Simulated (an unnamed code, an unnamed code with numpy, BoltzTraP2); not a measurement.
**What limits the mobility in Sr2TeSe (invented, started as CuAu-ordered zincblende)**

Estimate the carrier mobilities of Sr2TeSe (invented, started as CuAu-ordered zincblende) from masses, dielectric constants, phonons and deformation potentials. The cell was relaxed beforehand at this level; its volume lies 13.7 % under that of the starting entry.

Program: the unnamed code. Level of theory: DFT PBEsol, scalar-relativistic, plane waves, PAW. Results are calculated unless marked as measured.

## (1) The structure

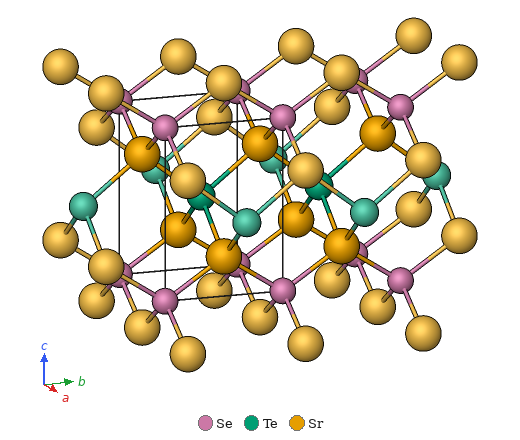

The cell as given, slightly off an axis (selenium pink, tellurium teal, strontium orange). 1×2×1 cells are drawn. Some periodic images of atoms are drawn too.

## (2) Tight relaxation

The runs that follow take small differences, which need a base closer to rest than an ordinary relaxation gives.

Contents of input.yaml:

```yaml
crystal:
  lattice:
    - [5.0279349208, 0.0, 0.0]
    - [0.0, 5.0279349208, 0.0]
    - [0.0, 0.0, 7.0851775202]
  atoms:
    - { symbol: Se, position: [0.0, 0.0, 0.0] }
    - { symbol: Te, position: [0.5, 0.5, 0.5] }
    - { symbol: Sr, position: [0.0, 0.5, 0.2283973019] }
    - { symbol: Sr, position: [0.5, 0.0, 0.7716026981] }
kpoints:
  mp_grid: { grid: [6, 6, 4] }
hamiltonian:
  xc: pbesol
scf:
  occupations: { method: fixed }
output:
  forces: true
  stress: true
  eigenvalues: true
relax:
  adjacent_minimum: "off"
  f_tol: 0.001
  max_steps: 60
  cell: { stress_tol: 0.01 }
```

Command:

```bash
$ dft run input.yaml --threads 2 --pin off --max-ram 5120MiB --backend cpu --events-out ev --progress --plain --runs-dir out
```

Numbers of over 12 decimals in the logs are rounded to 6 here.

What it wrote:

```text
Engine: dft, aarch64-unknown-linux-gnu
Pseudopotentials: kind: paw
Pseudopotential: Se, paw, valence charge 16, recommended cutoff 420 eV (normal), Se.paw
Pseudopotential: Te, paw, valence charge 16, recommended cutoff 420 eV (normal), Te.paw
Pseudopotential: Sr, paw, valence charge 10, recommended cutoff 420 eV (normal), Sr.paw
Functional definition: PBEsol
  exchange = pbesol_x
[...]
F+E_penalty+E_count = -19316.40720383 eV   max|allowed force component| = 1.036e-4 eV/Å   (the final SCF, on the basis selected at the relaxed cell)
  cell:  # Å, volume = 179.0394 Å³
    - [5.056282, 0, 3.9783798642003e-18]
    - [0, 5.056282, 0]
    - [5.606183855729654e-18, 0, 7.003030]
  atoms:
    - { symbol: Se, position: [0, 0, 0] }
    - { symbol: Te, position: [0.5, 0.5, 0.5] }
    - { symbol: Sr, position: [0, 0.5, 0.227801] }
    - { symbol: Sr, position: [0.5, 0, 0.772199] }
[key lines of the parts left out:]
SCF converged after 7 iterations
Free energy (F): -19316.407204 eV
Fermi energy:    3.366542 eV
P = ⅓ Tr σ = -0.0004 GPa (-0.004 kbar)
```

Elapsed: 44 s, on 2 threads of Arm Neoverse V2, shared host; peak memory 0.48 GiB; 88 s of CPU time.

Relaxation path:

| step | energy less that of the first step (eV) | largest force component (eV/Å) | pressure (GPa) | volume (Å³) |
| --- | --- | --- | --- | --- |
| 1 | 0.0000 | 0.0005 | 0.00 | 179.11 |
| 2 | 0.0000 | 0.0002 | 0.00 | 179.11 |
| 3 | -0.0001 | 0.0029 | 0.00 | 179.04 |
| 4 | -0.0001 | 0.0005 | 0.00 | 179.05 |
| 5 | -0.0001 | 0.0001 | 0.00 | 179.04 |
| 6* | -0.0001 | 0.0001 | 0.00 | 179.04 |

Relaxation steps marked * repeat the geometry before them on a plane-wave basis chosen anew for their cell, so energy and pressure can jump there.

Forces are held to the 8 operations that the run works with; a distortion that breaks them can't arise in this run.

| conventional cell, symmetrised | before | after | change |
| --- | --- | --- | --- |
| a (Å) | 5.028 | 5.056 | +0.6 % |
| b (Å) | 5.028 | 5.056 | +0.6 % |
| c (Å) | 7.085 | 7.003 | -1.2 % |
| volume (Å³/atom) | 44.78 | 44.76 | -0.0 % |

Final coordinates:

```xyz
4
Lattice="5.0563 0.0000 0.0000 0.0000 5.0563 0.0000 0.0000 0.0000 7.0030" Properties=species:S:1:pos:R:3 pbc="T T T"
Se    0.0000    0.0000    0.0000
Te    2.5281    2.5281    3.5015
Sr    0.0000    2.5281    1.5953
Sr    2.5281    0.0000    5.4077
```

Numbers from this step:

```
free energy                         : -19316.4072 eV
pressure                            : -4.27e-4 GPa
energy per atom                     : -4829.1018 eV
volume per atom                     : 44.76 Å³
VBM k                               : 0, -0.5, 0
CBM k                               : 0, 0, 0
gap on the ground-state mesh        : 2.326 eV
direct gap on the ground-state mesh : 2.365 eV
```

## (3) Curvature at the band edges

Central differences along 13 directions give the curvature at each extremum. Two step lengths are used, which the caption names.

Contents of input.yaml:

```yaml
crystal:
  lattice:
    - [5.0562819386, 0.0, 0.0]
    - [0.0, 5.0562819386, 0.0]
    - [0.0, 0.0, 7.0030301264]
  atoms:
    - { symbol: Se, position: [0.0, 0.0, 0.0] }
    - { symbol: Te, position: [0.5, 0.5, 0.5] }
    - { symbol: Sr, position: [0.0, 0.5, 0.2278011596] }
    - { symbol: Sr, position: [0.5, 0.0, 0.7721988404] }
kpoints:
  mp_grid: { grid: [6, 6, 4] }
hamiltonian:
  xc: pbesol
scf:
  occupations: { method: gaussian, width: 0.01 }
  n_extra_bands: 10
output:
  eigenvalues: true
  eigenstates:
    kpoints:
      - [0.0, 0.0, 0.0]
      - [0.006437858, 0.0, 0.0]
      - [0.0, 0.006437858, 0.0]
      - [0.0, 0.0, 0.008916535]
      - [0.004552253, 0.004552253, 0.0]
      - [0.004552253, -0.004552253, 0.0]
      - [0.004552253, 0.0, 0.006304942]
      - [0.004552253, 0.0, -0.006304942]
      [... 204 more points cut here ...]
checkpoint:
  read: start.run
  write: ck
  compress: false
  write_wavefunctions: false
  write_every: 100000
```

What it wrote:

```text
Warning: checkpoint.read: basis.xc_grid differs: saved 2, current 1 (points along each axis for each point of the dense box; where the key is left out runs that use forces, runs that use the stress, dielectric runs by a finite field, finite-displacement phonons, runs of phonons.displacement_patterns under a GGA or a meta-GGA, phonons by method: dfpt, dielectric runs by the response, runs on support functions, runs on [...]
[...]
--- Band table (eV; the first three rows and the last of 30) ---
  k-point 0: bands = [... 22 lower, 2.7447, 2.9396, 3.3275, 3.3275, 5.6924, 6.5150, 7.6946, 8.2850, ... 6 higher]
  k-point 1: bands = [... 22 lower, 2.7501, 2.7501, 3.3076, 3.3076, 6.2501, 6.7109, 8.0691, 8.1182, ... 6 higher]
  k-point 2: bands = [... 22 lower, 2.7559, 2.7559, 3.2875, 3.2875, 6.9601, 7.0787, 7.9516, 8.0111, ... 6 higher]
  k-point 29: bands = [... 22 lower, 2.6935, 2.6935, 3.0982, 3.1835, 6.4112, 6.7196, 7.7428, 7.7428, ... 6 higher]
[key lines of the parts left out:]
SCF converged after 2 iterations
Free energy (F): -19316.407226 eV
Fermi energy:    4.529510 eV
```

Elapsed: 56 s, on 2 threads; peak memory 0.85 GiB.

This step gave:

```yaml
gap: 2.326 eV
least_direct_gap_at_the_extrema: 2.365 eV
```

Principal masses from central differences at 0.008 and 0.03 1/Å; none where several bands meet, where no mass tensor could be fitted or where the gap at the point is too small for a parabola. Band extrema:

| band | point | k1 | k2 | k3 | valleys in the zone | degeneracy | E - E_VBM (eV) | direct gap there (eV) | m1 (m_e) | m2 (m_e) | m3 (m_e) | DOS mass of one valley (m_e) | conductivity mass (m_e) | non-parabolicity (1/eV) |
| --- | --- | --- | --- | --- | --- | --- | --- | --- | --- | --- | --- | --- | --- | --- |
| conduction | Γ | 0 | 0 | 0 | 1 | 1 | 2.326 | 2.365 | 0.289 | 0.361 | 0.361 | 0.335 | 0.333 | - |
| conduction | M | -0.5 | -0.5 | 0 | 1 | 1 | 2.855 | 3.005 | 1.71 | 2.25 | 2.25 | 2.05 | 2.04 | - |
| valence | X | 0 | -0.5 | 0 | 2 | 1 | 0 | 3.705 | 1.95 | 8.3 | 12.7 | 5.91 | 4.22 | - |
| valence | M | -0.5 | -0.5 | 0 | 1 | 1 | -0.15 | 3.005 | 1.63 | 1.63 | 9.86 | 2.96 | 2.25 | - |

The refined gap is 2.326 eV, within a few meV of the value on the ground-state mesh. Spin–orbit coupling is left out, and with these heavy atoms it can move the edges and change the masses.

## (4) Deformation potentials

Levels of different cells share no zero. Differences between bands need none; single edges are taken against the potential at the nuclei and a deep semicore band.

This step: DFT PBEsol, scalar-relativistic, plane waves, PAW (unnamed code with numpy post-processing).

Numbers from this step:

```yaml
modulus_for_uniform_scaling_voigt: 26.2 GPa
conduction_volume_potential: -1.511 eV, from the deepest semicore band
valence_volume_potential: 0.059 eV, from the deepest semicore band
longitudinal_constants: 32.4, 32.4, 24.7 GPa, along x, y and z of the run's Cartesian frame, ions relaxed
effective_acoustic_potentials: 1.48, 1.79 eV, electrons and holes, as the scattering model takes them: the volume part, with a shear part where a uniaxial potential or b and d were obtained; below cubic symmetry the r.m.s. over the strain directions that were run, each counted once
bulk_modulus: 24.2 GPa
volume_deformation_potential_of_the_gap: -1.57 eV, dE_gap/dlnV
pressure_coefficient_of_the_gap: 210.2 meV/GPa
```

Central differences at +-0.005; hydro per unit volume strain; mean over a degenerate set; potential at the nuclei: smooth potential under a Gaussian of 0.2 Å, mean over atoms; neither reference gives absolute potentials. Deformation, by row:

| strain | band | point | kx (Å⁻¹) | ky (Å⁻¹) | kz (Å⁻¹) | dE/d(strain), from the electrostatic potential at the nuclei (eV) | the same from the deepest semicore band (eV) | lowest branch less the mean (eV) | highest branch less the mean (eV) |
| --- | --- | --- | --- | --- | --- | --- | --- | --- | --- |
| hydro | conduction | Γ | 0 | 0 | 0 | 0.336 | -1.511 | - | - |
| hydro | conduction | M | -0.621 | -0.621 | 0 | 2.124 | 0.278 | - | - |
| hydro | valence | X | 0 | -0.621 | 0 | 1.905 | 0.059 | - | - |
| xx | conduction | Γ | 0 | 0 | 0 | 0.547 | -1.506 | - | - |
| xx | conduction | M | -0.621 | -0.621 | 0 | 1.872 | -0.181 | - | - |
| xx | valence | X | 0 | -0.621 | 0 | -0.322 | -2.375 | - | - |
| xx | valence | X | -0.621 | 0 | 0 | 2.654 | 0.601 | - | - |
| zz | conduction | Γ | 0 | 0 | 0 | 0.012 | -1.444 | - | - |
| zz | conduction | M | -0.621 | -0.621 | 0 | 2.712 | 1.255 | - | - |
| zz | valence | X | 0 | -0.621 | 0 | 3.301 | 1.845 | - | - |

One per cent more volume, by uniform scaling, moves the gap of 2.33 eV by -16 meV.

## (5) Zone-centre phonons and dielectric response

Polar scattering is set by the two dielectric constants and the longitudinal optical modes, which linear response at the zone centre gives.

This step: DFT PBEsol, scalar-relativistic, plane waves, PAW (unnamed code).

input.yaml, the sections that differ from step 3:

```yaml
scf:
  occupations: { method: fixed }
output:
  eigenvalues: true
phonons:
  method: dfpt
  dielectric: true
  rigid_motions: translations
# crystal, kpoints, hamiltonian: as in step 3
# checkpoint: removed
```

What it wrote:

```text
[...]
Crystal: 4 atoms, lattice volume = 179.039 Å³
Basis set: ecut = 420 eV, 3523 PW (Γ), exchange–correlation on 72×72×96 points (8 copies of the dense FFT grid, shifted against one another)
Bands: 32, of which v1, the nominal top of the filled ones, is band 26 counted from 1 (25 counted from 0)
Symmetry: 8 space group operations
k-points: 76 of 144 (irreducible under 1 space group operation, time reversal used)
[...]
optical modes at Γ + LO–TO along q̂ = [1.0000, 0.0000, 0.0000]:
      ω (cm⁻¹)  modes    IR ((D/Å)²/amu)
[...]
optical modes at Γ + LO–TO along q̂ = [0.0000, 1.0000, 0.0000]:
      ω (cm⁻¹)  modes    IR ((D/Å)²/amu)
[...]
optical modes at Γ + LO–TO along q̂ = [0.0000, 0.0000, 1.0000]:
      ω (cm⁻¹)  modes    IR ((D/Å)²/amu)
[...]
134.12      1             0.0000
        134.67      2             2.3039
        152.56      2             5.3150
        177.06      1             3.6837
[key lines of the parts left out:]
SCF converged after 9 iterations
Free energy (F): -19316.407204 eV
Fermi energy:    3.366544 eV
```

It took 3.4 min on 2 threads; peak memory 1.9 GiB.

This step gave:

```
point group : -42m
```

ε∞:

```
3.96 0.00 0.00
0.00 3.96 0.00
0.00 0.00 3.99
```

ε₀ (ions relaxed, fixed cell):

```
6.10 0.00 0.00
0.00 6.10 0.00
0.00 0.00 6.18
```

Born charge (rows field, columns displacement) (e), principal values of the symmetric part by kind of site:

| atom | atoms with these values | low | middle | high | mean |
| --- | --- | --- | --- | --- | --- |
| Se1 | 1 | -2.06 | -2.06 | -1.89 | -2.00 |
| Te2 | 1 | -1.97 | -1.82 | -1.82 | -1.87 |
| Sr3 | 2 | 1.88 | 1.93 | 2.00 | 1.93 |

In full for Sr3:

```
1.88 0.00 0.00
0.00 2.00 0.00
0.00 0.00 1.93
```

No LO-TO term; unit eigenvectors of the mass-weighted matrix. Modes at Γ, with each element's share of the kinetic energy:

| mode | frequency (cm⁻¹) | symmetry | Se % | Te % | Sr % |
| --- | --- | --- | --- | --- | --- |
| 1 | 0.0 | - | 21 | 33 | 46 |
| 2 | 0.0 | - | 21 | 33 | 46 |
| 3 | 0.0 | - | 21 | 33 | 46 |
| 4 | 43.1 | E | 26 | 30 | 43 |
| 5 | 43.1 | E | 26 | 30 | 43 |
| 6 | 113.2 | B2 | 38 | 57 | 5 |
| 7 | 134.1 | - | 0 | 0 | 100 |
| 8 | 134.7 | - | 0 | 36 | 64 |
| 9 | 134.7 | - | 0 | 36 | 64 |
| 10 | 142.9 | B2 | 41 | 10 | 49 |
| 11 | 152.6 | E | 53 | 0 | 47 |
| 12 | 152.6 | E | 53 | 0 | 47 |

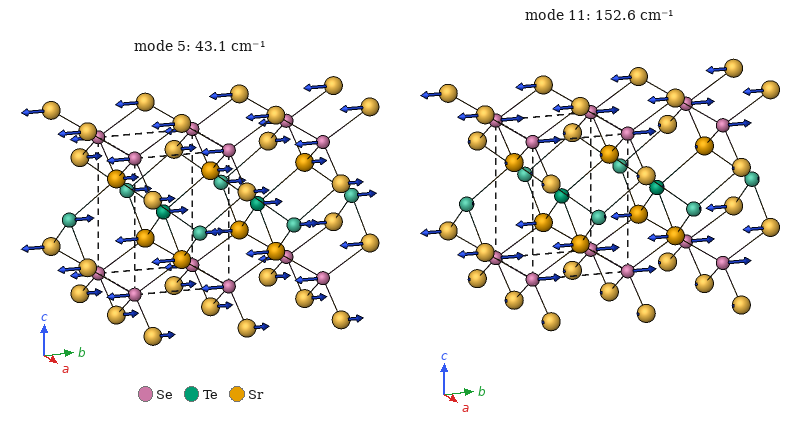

Displacement patterns of modes 5 and 11 at Γ; arrows are exaggerated. 1×2×1 cells are drawn. Some periodic images of atoms are drawn too.

The ions raise the dielectric constant from 3.97 to 6.13, as means over the axes. At Γ itself the modes leave out the LO-TO term; with it the longitudinal polar modes lie above their transverse partners.

## (6) Polaron and mobility models

The masses and dielectric data now enter closed formulas: Feynman's polaron for polar coupling, and, with the potentials and the stiffness, relaxation times for acoustic, polar and impurity scattering.

This step: DFT PBEsol, scalar-relativistic, plane waves, PAW (unnamed code with numpy post-processing).

Parabolic valleys; elastic rates added, polar scattering with in-scattering (Rode's ladder). Electrons at 300 K, model:

| n = N_ionised (cm^-3) | mobility (cm²/Vs) | \|S\| (uV/K) | conductivity (S/cm) | power factor (uW/cm K²) |
| --- | --- | --- | --- | --- |
| 1.00e15 | 96.4 | 947 | 0.0154 | 0.0139 |
| 1.00e16 | 94.6 | 751 | 0.152 | 0.0855 |
| 1.00e17 | 87.5 | 561 | 1.4 | 0.441 |
| 1.00e18 | 73.5 | 377 | 11.8 | 1.67 |
| 1.00e19 | 64 | 192 | 102 | 3.8 |
| 1.00e20 | 55.2 | 61 | 885 | 3.31 |

Isotropic Froehlich model, one effective LO mode; binding, v, w, mass and radius near 0 K, while the mobility takes v and w at 300 K. Polarons, by row:

| carrier | Froehlich alpha | alpha hw (meV) | Feynman binding energy (meV) | v | w | model mass v²/w² (band masses) | radius (Å) | Hellwarth mobility at 300 K (cm²/Vs) |
| --- | --- | --- | --- | --- | --- | --- | --- | --- |
| electron | 1.27 | 28.3 | 28.9 | 3.09 | 2.78 | 1.24 | 50.6 | 73.5 |
| hole | 5.34 | 119 | 131 | 4.22 | 1.99 | 4.48 | 5.15 | 0.572 |

300 K, model. The mobility, electron, mobility by carriers:

| carriers (cm^-3) | mobility, electron, mobility (cm²/Vs) |
| --- | --- |
| 1.0e15 | 96.4 |
| 1.0e16 | 94.6 |
| 1.0e17 | 87.5 |
| 1.0e18 | 73.5 |
| 1.0e19 | 64 |
| 1.0e20 | 55.2 |

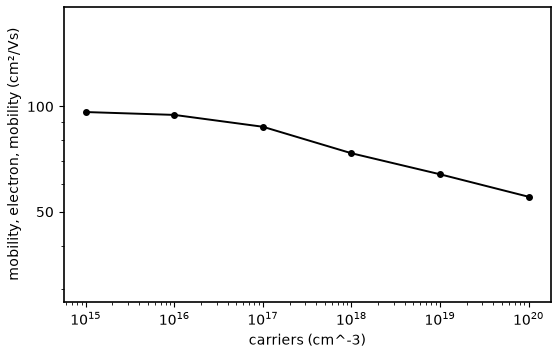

Mobility, electron, mobility, plotted against carriers.

Models at n = N_ionised = 1e16 cm^-3; no intervalley or optical deformation scattering. The electron mobility by temperature; values in cm²/Vs:

| temperature (K) | Hellwarth polaron | acoustic | polar optical | impurity | total |
| --- | --- | --- | --- | --- | --- |
| 100 | 267 | 66800 | 747 | 4590 | 509 |
| 150 | 141 | 36400 | 264 | 7170 | 229 |
| 200 | 103 | 23600 | 158 | 9990 | 147 |
| 300 | 73.5 | 12900 | 97.5 | 16200 | 94.6 |
| 400 | 60.9 | 8360 | 77.6 | 23000 | 75.9 |
| 500 | 53.5 | 5980 | 67.3 | 30300 | 65.9 |
| 700 | 44.8 | 3610 | 55.9 | 46200 | 54.5 |

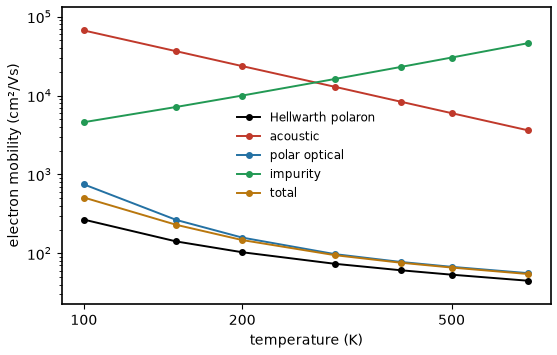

Electron mobility, plotted against temperature.

Models at n = N_ionised = 1e16 cm^-3; no intervalley or optical deformation scattering. The hole mobility, Hellwarth polaron by temperature:

| temperature (K) | hole mobility, Hellwarth polaron (cm²/Vs) |
| --- | --- |
| 100 | 1.63 |
| 150 | 0.868 |
| 200 | 0.681 |
| 300 | 0.572 |
| 400 | 0.534 |
| 500 | 0.513 |
| 700 | 0.483 |

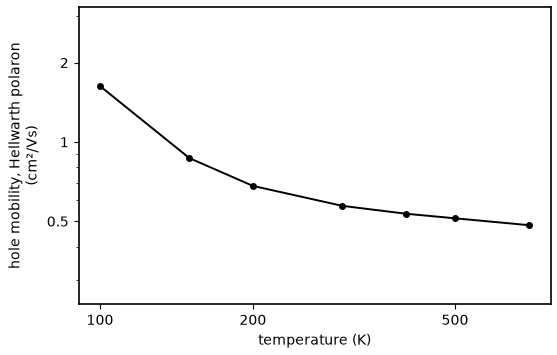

Hole mobility, Hellwarth polaron against temperature.

Formulas: α = (e²/4πε₀ħ)(1/ε∞ − 1/ε₀)√(m/2ħω) with the density-of-states mass of one valley; Feynman's variational v and w at temperature (Ōsaka), with Hellwarth's mobility on the conductivity mass; acoustic rate ∝ D² kT g(E)/C; Brooks–Herring impurities; elastic rates added at each energy, and the polar term solved with its in-scattering on Rode's ladder of energies E ± ħω; hydrogenic level 13.6 eV · m/ε₀² on the conductivity mass. The relaxation-time rows were computed again from the same inputs, since a first pass had left out the in-scattering and read low.

The models took:

| Quantity | Value |
| --- | --- |
| masses from | DFT PBEsol, scalar-relativistic, plane waves, PAW  |
| coupling from | DFT PBEsol, scalar-relativistic, plane waves, PAW  |
| ε∞ | 3.966  |
| ε static | 6.125  |
| LO energy | 22.24 meV, effective (Hellwarth-Biaggio B) |
| longitudinal modulus | 29.8 GPa |
| potential reference | deepest semicore band  |
| electron DOS mass | 0.335 m_e, one valley and band |
| electron conductivity mass | 0.333 m_e |
| electron valleys or bands | 1  |
| electron deformation potential | 1.48 eV (0.5 at least) |
| hole DOS mass | 5.91 m_e, one valley and band |
| hole conductivity mass | 4.22 m_e |
| hole valleys or bands | 2  |

## (7) What came out

* electron polaron: α = 1.27, binding 28.9 meV, Hellwarth mobility (polar modes) 73.5 cm²/Vs at 300 K
* hole polaron: α = 5.34, binding 131 meV, Hellwarth mobility (polar modes) 0.572 cm²/Vs at 300 K
* electron mobility, model, 300 K, 1e17 cm⁻³: 87.5 cm²/Vs

**Reading.** The relaxation-time mobilities include in-scattering, computed again from the inputs after a first pass without it. Both carriers couple with intermediate strength. No relaxation-time mobility is given for the hole: its polar coupling is too strong for a scattering picture. The continuum model cannot tell whether a carrier traps itself on a few atoms, as holes do in many halides and oxides. The polaron radius of the hole lies under the size of the cell, where the continuum picture fails. Two models stand side by side: the polaron model dresses the carrier and counts polar modes alone, while the relaxation-time model keeps the bare mass and adds acoustic and impurity scattering, so their mobilities need not agree. Hellwarth's formula also reads low where kT is well under the phonon energy, by about 3kT/2ħω. For electrons at 300 K and 1e16 cm⁻³ the polar optical scattering limits the model's mobility. The pressure coefficient in the table follows from the strain along each axis, since pressure strains this cell unevenly. The masses differ strongly by direction, which one averaged mobility hides. These are closed-form models on parabolic, isotropic bands, good for trends. They leave out intervalley, optical deformation and piezoelectric scattering, so where polar coupling is weak the mobilities can be several times too high, for holes up to ten times. Semilocal functionals usually give gaps that are too small, and light masses that are too light along with them. Spin–orbit coupling is left out, which can shift and split bands of the heavier elements. The structure was built on a prototype and is not known to exist; its stability against other structures was not tested. Below cubic symmetry pressure strains the axes unequally, so the pressure coefficient is built from the potentials along the axes and differs from −a/B.

[Launcher and loader lines and one remark on files are left out of these logs.]

[Logs are printed without paths, hosts, clocks, repeated set-up lines and the standing remarks that a program may print on its own settings, such as how far it seeks lower states.]

[Hosts, paths, dates, database ids (printed as entryN), source tags and the programs' standing remarks are cut or masked in the printed files.]
